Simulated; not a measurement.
## Geometry relaxation, with input and output: C2H7BO (part 2 of 2)

Continued. System: C2H7BO. Method: RKS PBE0-D4/def2-TZVP. The geometry is a transition state displaced along its imaginary mode. The reaction was set up to form C2–H5 and B1–C4 and to break B1–C2 and C4–H5 (atoms counted from 1 in the order of the input); sticks are drawn by distance alone.

Geometry of the input (Å):
```
B  -0.3625  0.0020  0.5683
C  1.2195  -0.3037  0.5483
O  -1.2075  -0.9290  -0.1900
C  -1.1112  0.2155  -0.9288
H  0.1691  0.6250  -0.4426
H  -0.8154  0.6470  1.4807
H  1.8305  0.5453  0.8815
H  1.6673  -0.6934  -0.3826
H  1.2568  -1.0953  1.2955
H  -0.6570  0.1103  -1.9143
H  -1.9895  0.8759  -0.9159
```

### Trajectory as extended XYZ, continued
```
11
Properties=species:S:1:pos:R:3:forces:R:3 step=8 energy=-4907.93141
B    -0.1675   -0.1836    0.8315    0.4406  -0.1849   0.5773
C     1.3706   -0.5341    0.7563   -0.5111   0.0077  -0.1042
O    -1.0519   -0.5147   -0.1571   -0.1594   0.8541  -0.6410
C    -1.1798    0.4930   -1.1830   -0.0989  -0.7184  -0.0280
H    -0.6748    1.4296   -0.9116   -0.2574  -0.0430   0.0072
H    -0.5898    0.3685    1.8397    0.0463  -0.0784  -0.2578
H     1.9712    0.3674    0.8946    0.0823   0.0977   0.0440
H     1.6652   -1.0293   -0.1691    0.0425  -0.0125  -0.0414
H     1.6215   -1.1864    1.5992    0.0380  -0.0166   0.0591
H    -0.7165    0.1222   -2.1063    0.0029   0.0437   0.1160
H    -2.2481    0.6673   -1.3943    0.3742   0.0506   0.2687
11
Properties=species:S:1:pos:R:3:forces:R:3 step=9 energy=-4907.93850
B    -0.1239   -0.2069    0.8762   -0.5229   0.3506  -0.4170
C     1.3776   -0.5684    0.7811    0.2704  -0.3614   0.0438
O    -1.0213   -0.4230   -0.1537    0.1276   1.0566  -0.3143
C    -1.2013    0.5317   -1.2322   -0.5324  -0.7301   0.4089
H    -0.7981    1.5352   -0.9915   -0.2202  -0.4884  -0.0361
H    -0.5218    0.3297    1.8921   -0.0981  -0.1582  -0.0699
H     1.9829    0.3367    0.9146   -0.0140   0.0124  -0.0050
H     1.6745   -1.0718   -0.1428    0.0098   0.0471   0.0476
H     1.6398   -1.2076    1.6376    0.0514   0.0549  -0.1009
H    -0.7086    0.1385   -2.1325   -0.0021   0.1936   0.1609
H    -2.2997    0.6058   -1.4489    0.9305   0.0228   0.2822
11
Properties=species:S:1:pos:R:3:forces:R:3 step=10 energy=-4907.98248
B    -0.1315   -0.1725    0.8599   -0.1106  -0.1958  -0.1774
C     1.3746   -0.5623    0.7719    0.1357  -0.0583  -0.0089
O    -1.0281   -0.4281   -0.1481   -0.0148   0.6782  -0.3952
C    -1.1995    0.5065   -1.2241   -0.2075  -0.3095   0.5234
H    -0.7834    1.4935   -0.9620   -0.1834  -0.2238  -0.1429
H    -0.5477    0.3513    1.8628   -0.0470   0.0416   0.1108
H     1.9905    0.3337    0.9271   -0.0004  -0.0291  -0.0072
H     1.6775   -1.0498   -0.1596   -0.0438   0.0524   0.0713
H     1.6267   -1.2203    1.6148    0.0043   0.0296  -0.0482
H    -0.6958    0.1344   -2.1219   -0.0409   0.0529   0.0214
H    -2.2832    0.6134   -1.4207    0.5085  -0.0382   0.0528
11
Properties=species:S:1:pos:R:3:forces:R:3 step=11 energy=-4908.09335
B    -0.1423   -0.1554    0.9298    0.0855  -0.1752   0.0365
C     1.3630   -0.5614    0.7602    0.0337   0.1271  -0.1399
O    -1.0719   -0.2546   -0.0589   -0.3514   0.4691   0.2752
C    -1.1889    0.5052   -1.2337    0.2820  -0.0744  -0.2016
H    -0.8175    1.5305   -1.0921   -0.0634  -0.1779  -0.0019
H    -0.5430    0.2472    2.0030    0.0476  -0.1953  -0.0292
H     1.9891    0.3243    0.9395    0.0071  -0.0302  -0.0502
H     1.6157   -0.9803   -0.2217   -0.0158   0.0715   0.1603
H     1.6673   -1.2697    1.5423   -0.1028   0.0299  -0.0748
H    -0.6250    0.0452   -2.0551   -0.0644   0.0614  -0.0195
H    -2.2464    0.5690   -1.5132    0.1419  -0.1061   0.0450
11
Properties=species:S:1:pos:R:3:forces:R:3 step=12 energy=-4908.23599
B    -0.1614   -0.1402    0.9785    0.0379  -0.2980  -0.1515
C     1.3435   -0.5278    0.7370    0.0842   0.2974  -0.1363
O    -1.1339   -0.1381    0.0254   -0.2939   0.7972   0.1175
C    -1.1694    0.4906   -1.2484    0.5107  -0.3455   0.0725
H    -0.7245    1.4976   -1.1921   -0.1376  -0.2912  -0.0472
H    -0.5215    0.1393    2.1092   -0.0142  -0.2568  -0.2350
H     1.9724    0.3424    0.9910   -0.0367  -0.1623  -0.0518
H     1.5977   -0.8510   -0.2816   -0.0722   0.0636   0.1933
H     1.6477   -1.3120    1.4470   -0.1077   0.1232  -0.1224
H    -0.6313   -0.0903   -2.0208   -0.1490   0.1423   0.2881
H    -2.2194    0.5892   -1.5453    0.1785  -0.0698   0.0728
11
Properties=species:S:1:pos:R:3:forces:R:3 step=13 energy=-4908.42623
B    -0.1876   -0.1250    1.0132   -0.0639  -0.1905  -0.0676
C     1.3143   -0.4752    0.6993    0.2097   0.2064  -0.1216
O    -1.2009    0.0020    0.1172    0.0263   0.6609  -0.2325
C    -1.1363    0.4615   -1.2387    0.5678  -0.3737   0.3388
H    -0.6035    1.4263   -1.2816   -0.1474  -0.3189  -0.0229
H    -0.5263    0.0267    2.1731    0.0102  -0.2230  -0.2728
H     1.9641    0.3522    1.0507   -0.2035  -0.2884  -0.1566
H     1.5568   -0.6843   -0.3565   -0.0837   0.0876   0.3419
H     1.6166   -1.3466    1.3101   -0.1407   0.2586  -0.2058
H    -0.6320   -0.2556   -1.9208   -0.2444   0.2589   0.4256
H    -2.1651    0.6179   -1.5661    0.0697  -0.0779  -0.0264
11
Properties=species:S:1:pos:R:3:forces:R:3 step=14 energy=-4908.55849
B    -0.2119   -0.1041    1.0326   -0.2339  -0.0885   0.1651
C     1.2779   -0.4249    0.6517    0.1914  -0.1055  -0.0094
O    -1.2492    0.1568    0.1999    0.4662   0.2931  -0.8028
C    -1.0909    0.4443   -1.2081    0.1439  -0.2711   0.5410
H    -0.5171    1.3727   -1.3431   -0.0634  -0.2661   0.0413
H    -0.5392   -0.1054    2.2028    0.0859  -0.0588  -0.2379
H     1.9504    0.3560    1.0516   -0.2060  -0.1750  -0.1343
H     1.5131   -0.5750   -0.4125   -0.1101   0.1216   0.2409
H     1.5671   -1.3444    1.1948   -0.0743   0.2680  -0.1710
H    -0.6048   -0.3782   -1.7716   -0.2019   0.3337   0.4249
H    -2.0953    0.6021   -1.5980    0.0023  -0.0515  -0.0577
11
Properties=species:S:1:pos:R:3:forces:R:3 step=15 energy=-4908.60335
B    -0.2325   -0.0963    1.0570    0.0450  -0.0923  -0.1023
C     1.2399   -0.4218    0.6238    0.0971  -0.0783   0.0442
O    -1.2489    0.2022    0.2175    0.1145   0.2669  -0.4372
C    -1.0589    0.4408   -1.1823    0.2112  -0.2530   0.4150
H    -0.4994    1.3711   -1.3362   -0.0468  -0.1241   0.0208
H    -0.5314   -0.1187    2.2232   -0.0591  -0.0227  -0.0645
H     1.9217    0.3494    1.0138   -0.0948  -0.0589  -0.1056
H     1.4199   -0.5403   -0.4520   -0.0052   0.0765   0.2024
H     1.5519   -1.3461    1.1330   -0.0293   0.1088  -0.1065
H    -0.5175   -0.3880   -1.6672   -0.2007   0.2281   0.1438
H    -2.0447    0.5475   -1.6306   -0.0320  -0.0509  -0.0100
11
Properties=species:S:1:pos:R:3:forces:R:3 step=16 energy=-4908.62309
B    -0.2353   -0.1047    1.0572   -0.0080   0.2043  -0.1689
C     1.2387   -0.4145    0.6268    0.0944  -0.1063  -0.0860
O    -1.2322    0.2752    0.2237    0.1127  -0.1356  -0.0573
C    -1.0547    0.4278   -1.1767    0.1122   0.0314   0.2417
H    -0.4506    1.3173   -1.3799   -0.0180  -0.0584  -0.0752
H    -0.5490   -0.1473    2.2128   -0.0658  -0.0511   0.0672
H     1.9052    0.3463    1.0591   -0.0854  -0.0551  -0.0233
H     1.4307   -0.4509   -0.4520   -0.0195  -0.0031   0.1606
H     1.5627   -1.3646    1.0734   -0.0161   0.1028  -0.0680
H    -0.5742   -0.4465   -1.6293   -0.0506   0.0712   0.0621
H    -2.0411    0.5617   -1.6151   -0.0560  -0.0001  -0.0528
11
Properties=species:S:1:pos:R:3:forces:R:3 step=17 energy=-4908.62717
B    -0.2294   -0.0987    1.0529    0.0174  -0.0930   0.0427
C     1.2440   -0.4136    0.6280    0.0150   0.0233  -0.0051
O    -1.2233    0.2734    0.2216   -0.0597   0.0507  -0.0005
C    -1.0572    0.4272   -1.1716   -0.0075   0.0085  -0.0733
H    -0.4226    1.2879   -1.4025   -0.0120  -0.0126   0.0234
H    -0.5598   -0.1661    2.2063    0.0074   0.0064   0.0131
H     1.8872    0.3547    1.0747    0.0453  -0.0014  -0.0026
H     1.4458   -0.4345   -0.4446   -0.0056  -0.0015   0.0062
H     1.5795   -1.3594    1.0672   -0.0312   0.0327  -0.0092
H    -0.6196   -0.4642   -1.6275    0.0074  -0.0194   0.0009
H    -2.0446    0.5929   -1.6045    0.0235   0.0062   0.0044
11
Properties=species:S:1:pos:R:3:forces:R:3 step=18 energy=-4908.62847
B    -0.2323   -0.0999    1.0548    0.0005   0.0169  -0.0064
C     1.2438   -0.3987    0.6261   -0.0105  -0.0035   0.0037
O    -1.2298    0.2682    0.2225   -0.0014  -0.0150   0.0236
C    -1.0557    0.4194   -1.1716    0.0086   0.0017  -0.0014
H    -0.3993    1.2641   -1.3967    0.0066   0.0015  -0.0013
H    -0.5587   -0.1725    2.2092   -0.0065  -0.0010  -0.0005
H     1.8971    0.3551    1.0827    0.0051  -0.0059  -0.0014
H     1.4435   -0.4104   -0.4468   -0.0004   0.0048  -0.0011
H     1.5671   -1.3541    1.0518    0.0116  -0.0001  -0.0027
H    -0.6393   -0.4830   -1.6262    0.0002  -0.0058   0.0025
H    -2.0364    0.6114   -1.6056   -0.0138   0.0064  -0.0150
11
Properties=species:S:1:pos:R:3:forces:R:3 step=19 energy=-4908.62883
B    -0.2332   -0.0978    1.0559   -0.0141  -0.0079   0.0051
C     1.2434   -0.3918    0.6256    0.0095   0.0079  -0.0022
O    -1.2335    0.2613    0.2231    0.0092   0.0027   0.0046
C    -1.0554    0.4137   -1.1709   -0.0007  -0.0049  -0.0035
H    -0.3805    1.2444   -1.3941    0.0001  -0.0010   0.0012
H    -0.5603   -0.1719    2.2102    0.0014   0.0014  -0.0024
H     1.8988    0.3536    1.0927    0.0017  -0.0018  -0.0005
H     1.4434   -0.3888   -0.4475   -0.0009   0.0013   0.0032
H     1.5669   -1.3534    1.0373   -0.0020  -0.0002  -0.0018
H    -0.6578   -0.4968   -1.6265   -0.0033  -0.0013   0.0000
H    -2.0318    0.6272   -1.6058   -0.0007   0.0038  -0.0038
11
Properties=species:S:1:pos:R:3:forces:R:3 step=20 energy=-4908.62897
B    -0.2349   -0.0974    1.0572   -0.0185   0.0105   0.0209
C     1.2448   -0.3734    0.6253    0.0270   0.0036   0.0020
O    -1.2394    0.2494    0.2238    0.0228   0.0036  -0.0234
C    -1.0559    0.4004   -1.1705   -0.0144   0.0030  -0.0484
H    -0.3347    1.1937   -1.3937   -0.0473  -0.0484   0.0137
H    -0.5627   -0.1762    2.2115    0.0091  -0.0040  -0.0117
H     1.9019    0.3529    1.1198   -0.0172  -0.0095  -0.0072
H     1.4484   -0.3373   -0.4467   -0.0004  -0.0024   0.0134
H     1.5647   -1.3497    1.0057   -0.0077   0.0055  -0.0051
H    -0.7102   -0.5320   -1.6288   -0.0236   0.0566   0.0148
H    -2.0220    0.6696   -1.6035    0.0701  -0.0187   0.0308
11
Properties=species:S:1:pos:R:3:forces:R:3 step=21 energy=-4908.62919
B    -0.2339   -0.0971    1.0567   -0.0120   0.0047   0.0029
C     1.2457   -0.3767    0.6263    0.0110   0.0044   0.0011
O    -1.2369    0.2533    0.2230    0.0135  -0.0081  -0.0066
C    -1.0568    0.4028   -1.1715   -0.0044   0.0103  -0.0219
H    -0.3449    1.2026   -1.3962   -0.0186  -0.0231   0.0049
H    -0.5616   -0.1772    2.2105    0.0024   0.0017  -0.0035
H     1.9016    0.3530    1.1168   -0.0078  -0.0064  -0.0028
H     1.4500   -0.3468   -0.4455   -0.0006   0.0000   0.0038
H     1.5647   -1.3507    1.0128   -0.0016   0.0012  -0.0017
H    -0.7031   -0.5253   -1.6300   -0.0104   0.0229   0.0103
H    -2.0248    0.6620   -1.6030    0.0285  -0.0077   0.0137
11
Properties=species:S:1:pos:R:3:forces:R:3 step=22 energy=-4908.62929
B    -0.2333   -0.0965    1.0567   -0.0012   0.0002  -0.0073
C     1.2468   -0.3739    0.6271    0.0036  -0.0003   0.0017
O    -1.2364    0.2488    0.2217   -0.0046   0.0029   0.0018
C    -1.0577    0.4006   -1.1725    0.0019  -0.0012   0.0036
H    -0.3403    1.1945   -1.3967   -0.0007  -0.0025  -0.0003
H    -0.5612   -0.1752    2.2103   -0.0001  -0.0007   0.0027
H     1.9024    0.3516    1.1233    0.0018  -0.0012   0.0006
H     1.4529   -0.3385   -0.4441   -0.0006   0.0008   0.0016
H     1.5632   -1.3509    1.0082    0.0012   0.0008  -0.0008
H    -0.7126   -0.5288   -1.6332   -0.0017   0.0013  -0.0014
H    -2.0237    0.6682   -1.6007    0.0003  -0.0001  -0.0022
11
Properties=species:S:1:pos:R:3:forces:R:3 step=23 energy=-4908.62934
B    -0.2330   -0.0952    1.0567    0.0015  -0.0028  -0.0048
C     1.2482   -0.3690    0.6280    0.0029  -0.0013  -0.0011
O    -1.2369    0.2473    0.2214   -0.0048  -0.0027   0.0000
C    -1.0588    0.3969   -1.1732    0.0046   0.0023   0.0073
H    -0.3306    1.1802   -1.3991    0.0006   0.0002  -0.0026
H    -0.5614   -0.1767    2.2098   -0.0005   0.0024   0.0035
H     1.9043    0.3493    1.1338   -0.0003  -0.0013  -0.0001
H     1.4566   -0.3227   -0.4424    0.0004  -0.0001   0.0031
H     1.5616   -1.3510    0.9989   -0.0011   0.0032  -0.0019
H    -0.7282   -0.5374   -1.6345   -0.0006  -0.0008  -0.0002
H    -2.0217    0.6782   -1.5994   -0.0029   0.0008  -0.0032
11
Properties=species:S:1:pos:R:3:forces:R:3 step=24 energy=-4908.62936
B    -0.2330   -0.0949    1.0565    0.0051   0.0089   0.0014
C     1.2494   -0.3644    0.6286    0.0025  -0.0021  -0.0022
O    -1.2380    0.2435    0.2209   -0.0008  -0.0021  -0.0028
C    -1.0599    0.3932   -1.1737    0.0014  -0.0018   0.0006
H    -0.3214    1.1667   -1.4003   -0.0026  -0.0019   0.0003
H    -0.5608   -0.1747    2.2100   -0.0013  -0.0033   0.0004
H     1.9058    0.3464    1.1446   -0.0040  -0.0029  -0.0015
H     1.4606   -0.3070   -0.4407    0.0001  -0.0012   0.0040
H     1.5599   -1.3515    0.9890   -0.0016   0.0034  -0.0020
H    -0.7428   -0.5452   -1.6365   -0.0006   0.0031   0.0012
H    -2.0197    0.6877   -1.5983    0.0020  -0.0003   0.0004
11
Properties=species:S:1:pos:R:3:forces:R:3 step=25 energy=-4908.62934 accepted=F
B    -0.2324   -0.0921    1.0568   -0.0039  -0.0242  -0.0017
C     1.2497   -0.3627    0.6287    0.0047   0.0118   0.0010
O    -1.2387    0.2414    0.2207    0.0042   0.0109  -0.0013
C    -1.0602    0.3918   -1.1738   -0.0011  -0.0024  -0.0054
H    -0.3195    1.1634   -1.4002   -0.0054  -0.0048   0.0016
H    -0.5606   -0.1742    2.2102    0.0017   0.0060  -0.0002
H     1.9075    0.3443    1.1480   -0.0010  -0.0039  -0.0029
H     1.4618   -0.3020   -0.4403   -0.0004  -0.0002   0.0033
H     1.5576   -1.3520    0.9853   -0.0042   0.0026  -0.0003
H    -0.7458   -0.5474   -1.6371   -0.0015   0.0062   0.0026
H    -2.0194    0.6893   -1.5983    0.0069  -0.0021   0.0033
11
Properties=species:S:1:pos:R:3:forces:R:3 step=26 energy=-4908.62937
B    -0.2327   -0.0938    1.0566    0.0014  -0.0015  -0.0011
C     1.2494   -0.3644    0.6285    0.0001   0.0015   0.0001
O    -1.2379    0.2439    0.2210   -0.0015   0.0005  -0.0004
C    -1.0598    0.3932   -1.1737    0.0005  -0.0005   0.0008
H    -0.3225    1.1676   -1.4006   -0.0002   0.0001  -0.0001
H    -0.5608   -0.1747    2.2101    0.0002   0.0006   0.0004
H     1.9063    0.3454    1.1449   -0.0001  -0.0009  -0.0001
H     1.4608   -0.3068   -0.4407   -0.0002   0.0000   0.0006
H     1.5587   -1.3519    0.9883   -0.0003  -0.0001  -0.0001
H    -0.7414   -0.5449   -1.6359    0.0001   0.0004   0.0001
H    -2.0200    0.6862   -1.5985    0.0001  -0.0001  -0.0002
```

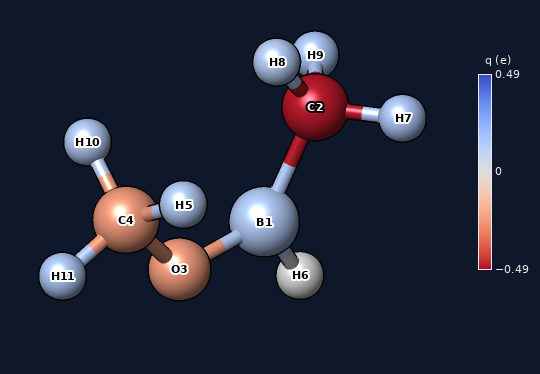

**Figure 1.** Mulliken charges, as the colour of each atom (ball-and-stick view, seen at a tilt; atoms are numbered from 1 in the order of the input). By element: B +0.13, C −0.47 to −0.24, O −0.23 and H 0.00 to +0.14 e.

Cost: the PBE0-D4/def2-TZVP run behind this (11 atoms in its input) took 46 s (wall time) on 4 threads of Arm Neoverse V1. Command: `dft run in.yaml --threads 4 --pin off --events-out ev --progress --plain --max-ram 9574MiB`. The host was shared with other jobs. The program was a development build.
